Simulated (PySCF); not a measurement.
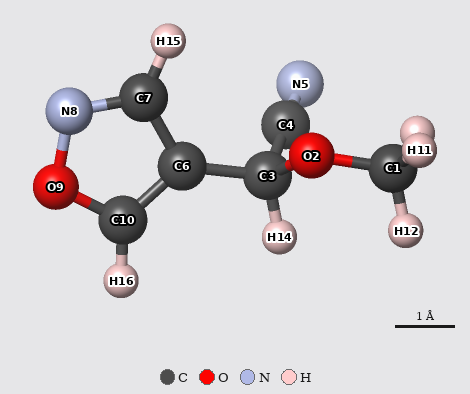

The structure (ball-and-stick view, seen on its broad side; atoms are numbered from 1 in the order of the input). Bond lengths as drawn: C–C 1.37 to 1.50 Å, C–H 1.07 to 1.11 Å, C–N 1.14 to 1.30 Å, C–O 1.33 to 1.41 Å and N–O 1.35 Å.

# Spin–spin coupling calculation, with input and output: C6H6N2O2

C6H6N2O2, SMILES CO[C@H](C#N)c1cnoc1, computed with BLYP/3-21G indirect spin-spin coupling, non-relativistic, IEF-PCM cyclohexane (PySCF 2.14.0).

The geometry comes from this level: GFN2-xTB. It belongs to a series of runs on one base structure; here: solvent cyclohexane; BLYP/3-21G. Figures and captions count atoms from 1; the log counts them from 0 in places.

The input:
```
{"job": {"kind": "j", "xc": "BLYP", "basis": "3-21G", "solvent": "cyclohexane"}, "charge": 0, "multiplicity": 1}
C      2.483986    -0.496635     0.507862
O      1.112879    -0.286818     0.747885
C      0.345571    -0.124442    -0.427814
C      0.703298     1.095274    -1.149332
N      0.984484     2.058575    -1.694978
C     -1.099511    -0.032583    -0.045129
C     -1.699734     0.897559     0.843258
N     -2.976825     0.674303     0.942781
O     -3.267764    -0.375820     0.147679
C     -2.154215    -0.805702    -0.442184
H      2.947171    -0.596232     1.486850
H      2.648671    -1.414167    -0.070578
H      2.933809     0.347727    -0.025712
H      0.497777    -0.979391    -1.114143
H     -1.231292     1.689757     1.389218
H     -2.235903    -1.642462    -1.107074
```

The first line tells a small driver script what to run in PySCF; the rest is the geometry in Å.

Command:
```bash
OMP_NUM_THREADS=1 python <driver script> task.json out
```

Output:
```
coarse grid: 14536 points
cycle   1  E = -489.0486921549  dE =  1.530e+00  |g| = 7.493e-01  |ddm| = 4.733e+00
cycle   2  E = -488.5721566720  dE =  4.765e-01  |g| = 1.696e+00  |ddm| = 2.994e+00
cycle   3  E = -489.1419529076  dE = -5.698e-01  |g| = 3.123e-01  |ddm| = 2.184e+00
cycle   4  E = -489.1581158616  dE = -1.616e-02  |g| = 1.662e-01  |ddm| = 3.886e-01
cycle   5  E = -489.1641018975  dE = -5.986e-03  |g| = 2.878e-02  |ddm| = 1.796e-01
cycle   6  E = -489.1642676951  dE = -1.658e-04  |g| = 8.864e-03  |ddm| = 3.518e-02
cycle   7  E = -489.1642843932  dE = -1.670e-05  |g| = 3.472e-03  |ddm| = 1.023e-02
cycle   8  E = -489.1642866038  dE = -2.211e-06  |g| = 1.682e-03  |ddm| = 4.599e-03
final grid: 143880 points
cycle   9  E = -489.2210958579  dE = -1.720e-05  |g| = 7.300e-03  |ddm| = 2.389e-02
cycle  10  E = -489.2210664317  dE =  2.943e-05  |g| = 1.387e-02  |ddm| = 1.859e-02
cycle  11  E = -489.2211058507  dE = -3.942e-05  |g| = 3.111e-03  |ddm| = 1.360e-02
cycle  12  E = -489.2211079578  dE = -2.107e-06  |g| = 8.402e-04  |ddm| = 3.210e-03
cycle  13  E = -489.2211080922  dE = -1.344e-07  |g| = 2.183e-04  |ddm| = 8.601e-04
cycle  14  E = -489.2211081003  dE = -8.134e-09  |g| = 1.077e-04  |ddm| = 2.717e-04
cycle  15  E = -489.2211081028  dE = -2.474e-09  |g| = 3.033e-05  |ddm| = 1.265e-04
cycle  16  E = -489.2211081030  dE = -2.090e-10  |g| = 5.233e-06  |ddm| = 3.940e-05
```

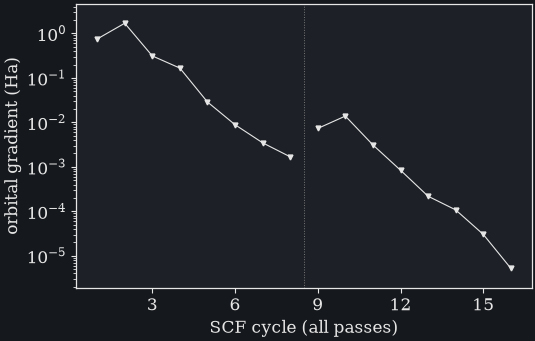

Convergence of the self-consistent field: orbital gradient against the SCF cycle. The dotted line marks the change from a coarse to the final integration grid. The first 8 cycles use a coarse grid, the final grid takes over at cycle 9, and the field converges after 16 cycles in all.

```
converged SCF energy = -489.2211081030

Indirect spin-spin couplings (Hz)
  i      j    bonds     total        FC       PSO       DSO        SD
  0 C   10 H    1    109.123   107.891     0.390     0.843         -
  0 C   11 H    1    104.373   103.060     0.437     0.876         -
  0 C   12 H    1    106.024   104.727     0.398     0.899         -
  0 C   13 H    3      1.807     1.745    -0.003     0.064         -
  1 O   10 H    2    -13.625   -13.163    -0.492     0.030         -
  1 O   11 H    2     -2.291    -2.037    -0.336     0.082         -
  1 O   12 H    2     -2.490    -2.193    -0.370     0.074         -
  1 O   13 H    2     -3.652    -3.318    -0.351     0.016         -
  1 O   15 H    4      0.544     0.521    -0.056     0.079         -
  2 C   10 H    3     10.829    11.208     0.130    -0.509         -
  2 C   11 H    3      1.499     1.475    -0.067     0.091         -
  2 C   12 H    3      2.393     2.399    -0.083     0.077         -
  2 C   13 H    1    122.773   121.092     0.283     1.399         -
  2 C   14 H    3      0.717     0.683    -0.026     0.061         -
  2 C   15 H    3      0.618     0.578    -0.013     0.054         -
  3 C   10 H    4     -0.462    -0.308     0.094    -0.248         -
  3 C   11 H    4      0.695     0.690     0.021    -0.016         -
  3 C   12 H    4      1.165     0.878    -0.184     0.471         -
  3 C   13 H    2     -2.560    -2.726    -0.015     0.181         -
  3 C   15 H    4     -0.483    -0.462     0.046    -0.068         -
  4 N   13 H    3     -1.241    -1.219    -0.183     0.162         -
  5 C   11 H    4     -0.344    -0.269     0.070    -0.145         -
  5 C   12 H    4     -0.531    -0.419     0.087    -0.198         -
  5 C   13 H    2     -4.311    -4.396    -0.117     0.201         -
  5 C   14 H    2      3.084     3.800    -0.519    -0.197         -
  5 C   15 H    2      5.429     6.395    -0.633    -0.332         -
  6 C   13 H    3      3.159     3.351     0.145    -0.337         -
  6 C   14 H    1    139.397   138.050     0.142     1.204         -
  6 C   15 H    3      2.810     3.461    -0.071    -0.580         -
  7 N   14 H    2    -10.472   -11.597     0.996     0.128         -
  7 N   15 H    3      0.541    -0.092     0.354     0.279         -
  8 O   14 H    3     -5.798    -6.481     0.337     0.347         -
  8 O   15 H    2    -13.751   -14.898     1.014     0.133         -
  9 C   13 H    3      2.534     2.526    -0.252     0.260         -
  9 C   14 H    3      1.683     2.308    -0.059    -0.567         -
  9 C   15 H    1    143.335   142.117     0.034     1.184         -
 10 H   11 H    2    -11.128    -9.739     0.927    -2.317         -
 10 H   12 H    2    -11.222    -9.878     0.904    -2.249         -
 10 H   13 H    4     -1.547    -0.466     0.593    -1.674         -
 10 H   14 H    6     -0.171     0.006     0.068    -0.245         -
 10 H   15 H    6     -0.494    -0.018     0.294    -0.770         -
 11 H   12 H    2     -8.561    -7.371     0.867    -2.056         -
 11 H   13 H    4      1.800     0.802    -0.773     1.771         -
 11 H   14 H    6     -0.523     0.022     0.370    -0.915         -
 12 H   13 H    4      0.902     1.101     0.130    -0.328         -
 12 H   15 H    6     -0.428     0.006     0.318    -0.752         -
 13 H   14 H    4     -1.234    -0.337     0.707    -1.605         -
 13 H   15 H    4      0.662    -0.081    -0.508     1.250         -
 14 H   15 H    4     -1.859    -0.263     0.710    -2.305         -
```

Key numbers:

| quantity | value |
| --- | --- |
| outcome | converged |
| total energy | −489.221108 hartree |
| HOMO | −5.99 eV |
| LUMO | −1.17 eV |
| dipole moment | 4.36 D |
| hardware | 1 CPU thread, shared host |
| wall time | 9.3 s |
| peak memory | 0.57 GiB |

Remarks:

Settings chosen away from the usual ones: solvent cyclohexane; BLYP/3-21G.

Hardware: one thread of Arm Neoverse V1. The machine was shared with other jobs.
